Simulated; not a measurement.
**Geometry relaxation, with input and output: AlH₂ClF₂**

AlH₂ClF₂, computed with RKS B3LYP-D4/def2-SVP.

The input holds or restrains some coordinates. It belongs to a series of runs on one base structure; here: pulled along the bonds that form and break, towards end B. Figures and captions count atoms from 1; the log counts them from 0 in places.

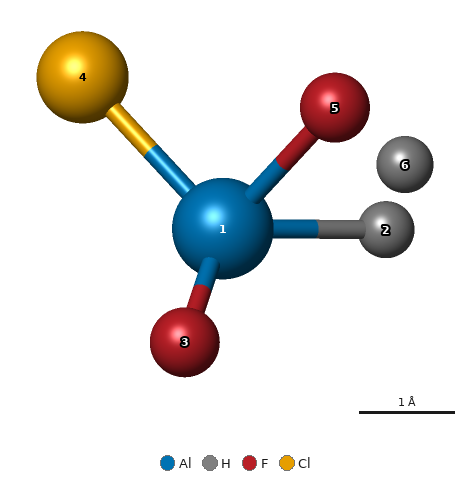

Fig. 1: The structure as given in the input (ball-and-stick view, seen at a tilt; atoms are numbered from 1 in the order of the input). Sticks mark near contacts.

The input:
```yaml
crystal:
  periodic: [false, false, false]
  atoms:
    - { symbol: Al, position_ang: [0.0, 0.0, 0.0] }
    - { symbol: H, position_ang: [0.0, 0.0, 1.91] }
    - { symbol: F, position_ang: [1.4635, 0.0, -0.845] }
    - { symbol: Cl, position_ang: [-1.9312, 0.0, -1.115] }
    - { symbol: F, position_ang: [-0.2549, -1.8712, 0.6275] }
    - { symbol: H, position_ang: [-0.1367, -1.0036, 1.7645] }
basis:
  gaussian: { orbitals: def2-SVP }
hamiltonian:
  xc: b3lyp
  dispersion: d4
relax:
  f_tol: 0.15
  max_steps: 25
  restrain:
    - { distance: [0, 4], at: 1.69, k: 30.0 }
    - { distance: [5, 1], at: 0.66, k: 30.0 }
    - { distance: [0, 1], at: 2.76, k: 30.0 }
    - { distance: [5, 4], at: 2.12, k: 30.0 }
output:
  orbitals: {}
```

Machine: 1 thread of Arm Neoverse V1, 24 GiB of memory available, shared host.

Launched with:
```bash
dft run input.yaml --threads 1 --pin off --max-ram 2048MiB --backend cpu --events-out ev --progress --plain --runs-dir out
```

The program's output:
```
The last accepted step is kept in [file] (removed where the run ends without a failure and the disk answers)
Engine: dft, aarch64-unknown-linux-gnu
Functional definition: B3LYP
  parameter a0 = 0.2
  parameter ax = 0.72
  parameter ac = 0.81
  exchange = (1 - a0 - ax)*slater_x + ax*b88_x + a0*exact_x
  correlation = (1 - ac)*vwn_rpa_c + ac*lyp_c
730 factors; integrals over basis functions are off by at most 4.3e-4 eV
mean field evaluation 1: about -24575.0716 eV, gradient 5.0e1 eV
mean field evaluation 2: about -24557.6020 eV, gradient 1.1e2 eV
mean field evaluation 4: about -24579.4426 eV, gradient 5.8e0 eV
mean field evaluation 8: about -24579.5095 eV, gradient 5.1e-2 eV
mean field -24579.50951040 eV, -903.2803139172 hartree, gradient 6.6e-5 eV, S^2 0.000000; 0 other end points of the search recorded, 0 dependent functions left out
the calculation of the forces begins
reference -24579.50974025 eV, -903.2803223640 hartree; 25, 25 occupied and 49, 49 virtual orbitals, 730 factors
relax step   1: F+E_penalty+E_count = -24579.68556667 eV  Δ(F+E_penalty+E_count) = +0.000e0 eV  max|allowed force component| = 4.002e0 eV/Å  E_restraint = 21.20358117 eV  max|allowed force component, restraints' pulls added| = 2.400e1 eV/Å  Δτ_max = 0.0000 Å  (25 SCF iters, accepted)
  distance Al 0 - F 4 = 1.9900 Å
  distance H 5 - H 1 = 1.0233 Å
  distance Al 0 - H 1 = 1.9100 Å
  distance H 5 - F 4 = 1.4351 Å
these checks for a lower state are left out or cut short: starts, cluster_reference, orbital_swaps, neighbouring_geometries, increment
730 factors; integrals over basis functions are off by at most 3.3e-4 eV
mean field evaluation 16: about -24579.4814 eV, gradient 1.3e1 eV
mean field -24580.22375100 eV, -903.3065617751 hartree, gradient 1.4e-5 eV, S^2 0.000000; 0 other end points of the search recorded, 0 dependent functions left out
the calculation of the forces begins
reference -24580.22398198 eV, -903.3065702637 hartree; 25, 25 occupied and 49, 49 virtual orbitals, 730 factors
relax step   2: F+E_penalty+E_count = -24580.39481161 eV  Δ(F+E_penalty+E_count) = -7.092e-1 eV  max|allowed force component| = 4.853e0 eV/Å  E_restraint = 7.79007484 eV  max|allowed force component, restraints' pulls added| = 1.375e1 eV/Å  Δτ_max = 0.1950 Å  (34 SCF iters, accepted)
  distance Al 0 - F 4 = 1.8946 Å
  distance H 5 - H 1 = 0.8368 Å
  distance Al 0 - H 1 = 2.2506 Å
  distance H 5 - F 4 = 1.6878 Å
these checks for a lower state are left out or cut short: starts, cluster_reference, orbital_swaps, neighbouring_geometries, increment
730 factors; integrals over basis functions are off by at most 2.7e-4 eV
mean field -24580.94317634 eV, -903.3330001686 hartree, gradient 5.6e-6 eV, S^2 0.000000; 0 other end points of the search recorded, 0 dependent functions left out
the calculation of the forces begins
reference -24580.94340499 eV, -903.3330085717 hartree; 25, 25 occupied and 49, 49 virtual orbitals, 730 factors
relax step   3: F+E_penalty+E_count = -24581.11693460 eV  Δ(F+E_penalty+E_count) = -7.221e-1 eV  max|allowed force component| = 3.641e0 eV/Å  E_restraint = 1.27588908 eV  max|allowed force component, restraints' pulls added| = 7.165e0 eV/Å  Δτ_max = 0.1948 Å  (34 SCF iters, accepted)
  distance Al 0 - F 4 = 1.7551 Å
  distance H 5 - H 1 = 0.7188 Å
  distance Al 0 - H 1 = 2.5245 Å
  distance H 5 - F 4 = 1.9720 Å
these checks for a lower state are left out or cut short: starts, cluster_reference, orbital_swaps, neighbouring_geometries, increment
730 factors; integrals over basis functions are off by at most 2.6e-4 eV
mean field evaluation 32: about -24581.0943 eV, gradient 1.1e1 eV
mean field -24581.39710800 eV, -903.3496818498 hartree, gradient 1.0e-5 eV, S^2 0.000000; 0 other end points of the search recorded, 0 dependent functions left out
the calculation of the forces begins
reference -24581.39733850 eV, -903.3496903204 hartree; 25, 25 occupied and 49, 49 virtual orbitals, 730 factors
relax step   4: F+E_penalty+E_count = -24581.56824857 eV  Δ(F+E_penalty+E_count) = -4.513e-1 eV  max|allowed force component| = 2.234e0 eV/Å  E_restraint = 0.06131850 eV  max|allowed force component, restraints' pulls added| = 1.425e0 eV/Å  Δτ_max = 0.1943 Å  (28 SCF iters, accepted)
  distance Al 0 - F 4 = 1.6576 Å
  distance H 5 - H 1 = 0.7085 Å
  distance Al 0 - H 1 = 2.7362 Å
  distance H 5 - F 4 = 2.1090 Å
these checks for a lower state are left out or cut short: starts, cluster_reference, orbital_swaps, neighbouring_geometries, increment
730 factors; integrals over basis functions are off by at most 2.8e-4 eV
mean field -24581.56244630 eV, -903.3557579201 hartree, gradient 1.2e-5 eV, S^2 0.000000; 0 other end points of the search recorded, 0 dependent functions left out
the calculation of the forces begins
reference -24581.56267328 eV, -903.3557662616 hartree; 25, 25 occupied and 49, 49 virtual orbitals, 730 factors
relax step   5: F+E_penalty+E_count = -24581.73336312 eV  Δ(F+E_penalty+E_count) = -1.651e-1 eV  max|allowed force component| = 1.887e0 eV/Å  E_restraint = 0.05403417 eV  max|allowed force component, restraints' pulls added| = 1.678e0 eV/Å  Δτ_max = 0.1942 Å  (27 SCF iters, accepted)
  distance Al 0 - F 4 = 1.6971 Å
  distance H 5 - H 1 = 0.7155 Å
  distance Al 0 - H 1 = 2.7776 Å
  distance H 5 - F 4 = 2.1327 Å
these checks for a lower state are left out or cut short: starts, cluster_reference, orbital_swaps, neighbouring_geometries, increment
730 factors; integrals over basis functions are off by at most 2.7e-4 eV
mean field -24581.59122554 eV, -903.3568155377 hartree, gradient 6.4e-6 eV, S^2 0.000000; 0 other end points of the search recorded, 0 dependent functions left out
the calculation of the forces begins
reference -24581.59145243 eV, -903.3568238756 hartree; 25, 25 occupied and 49, 49 virtual orbitals, 730 factors
relax step   6: F+E_penalty+E_count = -24581.76304701 eV  Δ(F+E_penalty+E_count) = -2.968e-2 eV  max|allowed force component| = 1.898e0 eV/Å  E_restraint = 0.04531840 eV  max|allowed force component, restraints' pulls added| = 6.425e-1 eV/Å  Δτ_max = 0.0889 Å  (27 SCF iters, accepted)
  distance Al 0 - F 4 = 1.6833 Å
  distance H 5 - H 1 = 0.7133 Å
  distance Al 0 - H 1 = 2.7622 Å
  distance H 5 - F 4 = 2.1316 Å
these checks for a lower state are left out or cut short: starts, cluster_reference, orbital_swaps, neighbouring_geometries, increment
730 factors; integrals over basis functions are off by at most 2.7e-4 eV
mean field -24581.63493264 eV, -903.3584217438 hartree, gradient 8.9e-6 eV, S^2 0.000000; 0 other end points of the search recorded, 0 dependent functions left out
the calculation of the forces begins
reference -24581.63516046 eV, -903.3584301162 hartree; 25, 25 occupied and 49, 49 virtual orbitals, 730 factors
relax step   7: F+E_penalty+E_count = -24581.80606664 eV  Δ(F+E_penalty+E_count) = -4.302e-2 eV  max|allowed force component| = 9.484e-1 eV/Å  E_restraint = 0.09436949 eV  max|allowed force component, restraints' pulls added| = 1.221e0 eV/Å  Δτ_max = 0.1713 Å  (27 SCF iters, rejected (line search))
  distance Al 0 - F 4 = 1.6827 Å
  distance H 5 - H 1 = 0.7384 Å
  distance Al 0 - H 1 = 2.7638 Å
  distance H 5 - F 4 = 2.1289 Å
these checks for a lower state are left out or cut short: starts, cluster_reference, orbital_swaps, neighbouring_geometries, increment
730 factors; integrals over basis functions are off by at most 2.8e-4 eV
mean field evaluation 64: about -24581.6197 eV, gradient 1.1e-4 eV
mean field -24581.61972343 eV, -903.3578628157 hartree, gradient 5.6e-6 eV, S^2 0.000000; 0 other end points of the search recorded, 0 dependent functions left out
the calculation of the forces begins
reference -24581.61995046 eV, -903.3578711589 hartree; 25, 25 occupied and 49, 49 virtual orbitals, 730 factors
relax step   8: F+E_penalty+E_count = -24581.79155541 eV  Δ(F+E_penalty+E_count) = -2.851e-2 eV  max|allowed force component| = 1.753e0 eV/Å  E_restraint = 0.05537051 eV  max|allowed force component, restraints' pulls added| = 1.843e-1 eV/Å  Δτ_max = 0.0856 Å  (28 SCF iters, accepted)
  distance Al 0 - F 4 = 1.6739 Å
  distance H 5 - H 1 = 0.7179 Å
  distance Al 0 - H 1 = 2.7559 Å
  distance H 5 - F 4 = 2.1281 Å
these checks for a lower state are left out or cut short: starts, cluster_reference, orbital_swaps, neighbouring_geometries, increment
730 factors; integrals over basis functions are off by at most 2.8e-4 eV
mean field -24581.62585632 eV, -903.3580881954 hartree, gradient 6.9e-6 eV, S^2 0.000000; 0 other end points of the search recorded, 0 dependent functions left out
the calculation of the forces begins
reference -24581.62608336 eV, -903.3580965389 hartree; 25, 25 occupied and 49, 49 virtual orbitals, 730 factors
relax step   9: F+E_penalty+E_count = -24581.79776420 eV  Δ(F+E_penalty+E_count) = -6.209e-3 eV  max|allowed force component| = 1.655e0 eV/Å  E_restraint = 0.06019683 eV  max|allowed force component, restraints' pulls added| = 2.328e-2 eV/Å  Δτ_max = 0.0264 Å  (28 SCF iters, accepted)
```

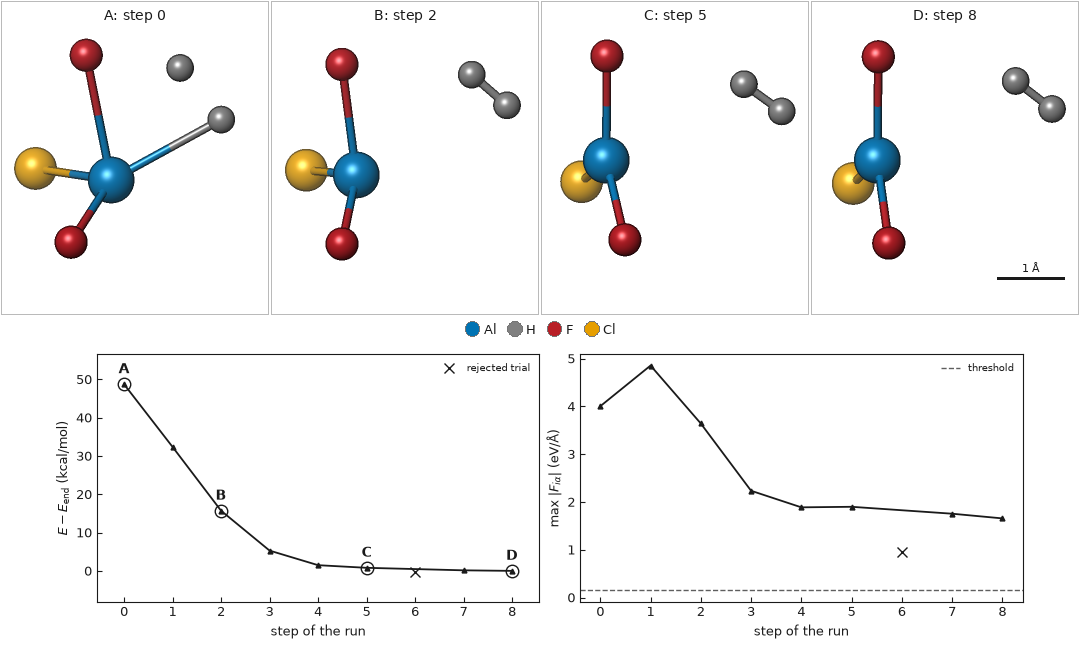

Fig. 2: Frames of the restrained relaxation (ball-and-stick view, seen at a tilt) above the curves, on which the letters mark them (the first geometry is step 0 here and step 1 in the log).

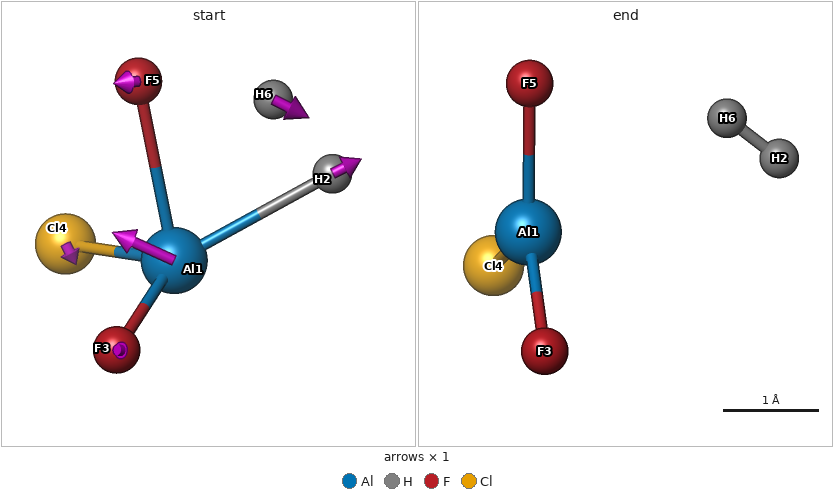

Fig. 3: Before (left) and after (right) the restrained relaxation, at one scale (ball-and-stick view, seen at a tilt). The pink arrows give the displacements, at true length. The energy falls by 48.7 kcal/mol in 8 geometry steps. Largest force component: 4 eV/Å at the start, 1.7 eV/Å at the end. The line search rejected the trial step at point 6 (counted from 0) and went back. Al1 moves most after the best rigid fit: 0.73 Å. Largest moves by element: Al 0.73 Å, H 0.44 Å, F 0.31 Å, Cl 0.26 Å. Among the contacts that change: Al1–H2 1.910 → 2.756 Å, Al1–F5 1.990 → 1.673 Å, H2–H6 1.023 → 0.720 Å, Al1–Cl4 2.230 → 2.073 Å. New bonds form: H2–H6 (1.02 → 0.72 Å). Among the angles that change: Cl4–Al1–F5 92.7° → 120.5°, F3–Al1–F5 105.6° → 118.7°. (Atoms are counted from 1 in the order of the input.)

```
  distance Al 0 - F 4 = 1.6731 Å
  distance H 5 - H 1 = 0.7204 Å
  distance Al 0 - H 1 = 2.7557 Å
  distance H 5 - F 4 = 2.1278 Å
730 factors; integrals over basis functions are off by at most 2.8e-4 eV
mean field -24581.62585632 eV, -903.3580881954 hartree, gradient 6.9e-6 eV, S^2 0.000000; 1 other end points of the search recorded, 0 dependent functions left out
the calculation of the forces begins
reference -24581.62608336 eV, -903.3580965389 hartree; 25, 25 occupied and 49, 49 virtual orbitals, 730 factors
Total energy: -24581.79799123 eV, -903.3644140367 hartree
Atom 0 at    -0.108447    -0.570744    -0.428257 Å, force     0.023915    -0.421511     0.371406 eV/Å
Atom 1 at    -0.037032    -0.002352     2.267208 Å, force     0.049972     1.655256     0.538673 eV/Å
Atom 2 at     1.341425     0.144059    -0.758608 Å, force    -0.009642    -0.003937    -0.002113 eV/Å
Atom 3 at    -1.878112     0.265225    -1.110813 Å, force    -0.003933     0.003553     0.008748 eV/Å
Atom 4 at    -0.117455    -2.039907     0.372189 Å, force    -0.003405     0.296459    -0.422753 eV/Å
Atom 5 at    -0.059679    -0.671081     2.000280 Å, force    -0.056907    -1.529821    -0.493961 eV/Å
Dipole moment:    -0.086110     0.065127     0.062099 e Å
```

Trajectory as extended XYZ (Å, eV, eV/Å), 9 frames, from step=1 to step=9:
```
6
Properties=species:S:1:pos:R:3:forces:R:3 step=1 energy=-24579.68557
Al    0.0000    0.0000    0.0000   -1.4039  -4.0018  -0.7093
H     0.0000    0.0000    1.9100   -0.0831  -0.7455  -0.3867
F     1.4635    0.0000   -0.8450   -0.7971   0.6428   0.8542
Cl   -1.9312    0.0000   -1.1150    1.5338   0.7804   0.9762
F    -0.2549   -1.8712    0.6275    0.6404   2.4344   0.5498
H    -0.1367   -1.0036    1.7645    0.1099   0.8896  -1.2842
6
Properties=species:S:1:pos:R:3:forces:R:3 step=2 energy=-24580.39481
Al   -0.0329   -0.1051   -0.1557   -0.9914  -4.8530   0.1673
H    -0.0082   -0.0627    2.0944   -0.0517  -0.3647  -0.2138
F     1.4780    0.0074   -0.8500   -0.4164   0.7450   0.4969
Cl   -1.9297    0.0091   -1.1159    0.6633   0.9070   0.3579
F    -0.2496   -1.8654    0.5107    0.6691   2.5912  -0.7787
H    -0.1169   -0.8582    1.8585    0.1271   0.9745  -0.0296
6
Properties=species:S:1:pos:R:3:forces:R:3 step=3 energy=-24581.11693
Al   -0.0594   -0.2427   -0.2910   -0.0734  -3.6408   0.3290
H    -0.0061   -0.0775    2.2276    0.2858   2.0446   0.6809
F     1.4801    0.0252   -0.8450   -0.3123   0.6561   0.2911
Cl   -1.9292    0.0298   -1.1183   -0.2401   0.9697  -0.1731
F    -0.2411   -1.8580    0.3711    0.5820   1.6432  -0.4752
H    -0.1036   -0.7515    1.9976   -0.2419  -1.6728  -0.6527
6
Properties=species:S:1:pos:R:3:forces:R:3 step=4 energy=-24581.56825
Al   -0.0762   -0.3994   -0.4047    0.1293  -0.8558  -0.2894
H    -0.0001   -0.0504    2.3081    0.3133   2.2336   0.7625
F     1.4667    0.0633   -0.8210   -0.5799   0.3102   0.1619
Cl   -1.9553    0.1073   -1.1391    0.2058   0.5413  -0.0345
F    -0.1958   -1.8835    0.3238    0.2265  -0.2061   0.1243
H    -0.0986   -0.7121    2.0749   -0.2949  -2.0232  -0.7248
6
Properties=species:S:1:pos:R:3:forces:R:3 step=5 energy=-24581.73336
Al   -0.1097   -0.5612   -0.4900   -0.4215  -1.0231   1.0534
H     0.0260    0.0009    2.2267    0.2618   1.8865   0.5149
F     1.3630    0.1406   -0.6762    0.1277   0.1901  -0.2323
Cl   -1.9272    0.2452   -1.1255    0.3362  -0.0679  -0.0207
F    -0.1304   -2.0212    0.3750   -0.0381   0.7410  -0.8606
H    -0.0811   -0.6792    2.0318   -0.2661  -1.7266  -0.4547
6
Properties=species:S:1:pos:R:3:forces:R:3 step=6 energy=-24581.76305
Al   -0.1242   -0.5694   -0.4455   -0.1130  -0.7028   0.6727
H     0.0309   -0.0004    2.2530    0.2287   1.8979   0.7288
F     1.3456    0.1457   -0.6468    0.0145   0.1077  -0.1551
Cl   -1.9121    0.2409   -1.1291    0.1582  -0.0118  -0.0147
F    -0.1414   -2.0496    0.3559   -0.0401   0.5090  -0.5786
H    -0.0581   -0.6419    1.9544   -0.2482  -1.8002  -0.6531
6
Properties=species:S:1:pos:R:3:forces:R:3 step=7 energy=-24581.80607 accepted=F
Al   -0.1117   -0.5469   -0.4132    0.4576  -0.6694   0.2667
H    -0.1067   -0.0024    2.2964   -0.0800   0.9484   0.2668
F     1.3608    0.1112   -0.8138   -0.3586  -0.0611   0.1281
Cl   -1.8815    0.2765   -1.1021   -0.0327   0.0497   0.0481
F    -0.0920   -2.0366    0.3691   -0.0564   0.5628  -0.4634
H    -0.0281   -0.6766    2.0057    0.0701  -0.8304  -0.2462
6
Properties=species:S:1:pos:R:3:forces:R:3 step=8 energy=-24581.79155
Al   -0.1158   -0.5727   -0.4310    0.0725  -0.4030   0.4041
H    -0.0339   -0.0019    2.2639    0.0182   1.7533   0.5936
F     1.3410    0.1450   -0.7323   -0.0741  -0.0192  -0.0217
Cl   -1.8849    0.2629   -1.1193    0.0277  -0.0075   0.0077
F    -0.1253   -2.0424    0.3700   -0.0134   0.3093  -0.4420
H    -0.0405   -0.6657    1.9906   -0.0308  -1.6328  -0.5418
6
Properties=species:S:1:pos:R:3:forces:R:3 step=9 energy=-24581.79776
Al   -0.1084   -0.5707   -0.4283    0.0239  -0.4215   0.3714
H    -0.0370   -0.0024    2.2672    0.0500   1.6553   0.5387
F     1.3414    0.1441   -0.7586   -0.0096  -0.0039  -0.0021
Cl   -1.8781    0.2652   -1.1108   -0.0039   0.0036   0.0087
F    -0.1175   -2.0399    0.3722   -0.0034   0.2965  -0.4228
H    -0.0597   -0.6711    2.0003   -0.0569  -1.5298  -0.4940
```

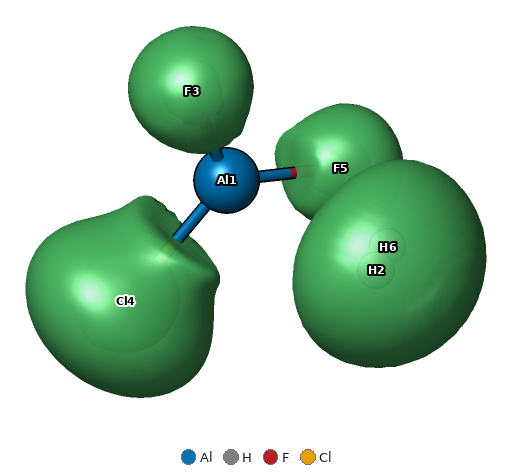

Fig. 4: Isosurface of the ELF at 0.75 (green), seen at a tilt. Core shells and regions of very low density are left out. Values along some short contacts: Al–F (1.65 Å): the ELF peaks at about 0.85 in the valence shell of F, 0.6 Å from its nucleus, and is about 0.20 at the midpoint.

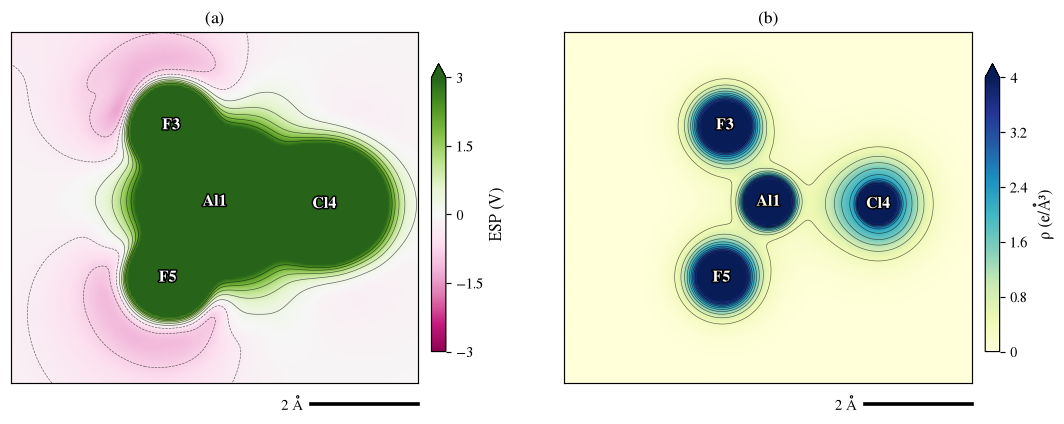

Fig. 5: (a) electrostatic potential; (b) electron density on the plane of atoms F3, Al1 and F5. The section cuts through Al, F and Cl sites. Al–F (1.65 Å): ρ is about 0.82 e/Å³ halfway.

Results in brief:

- outcome: converged under the restraints of the input
- total energy: −24581.7980 eV
- mean-field energy: −24581.6261 eV
- largest force (length of the vector) at the end, held atoms and coordinates included: 1.741 eV/Å
- wall time: 27 s
- peak memory: 0.14 GiB
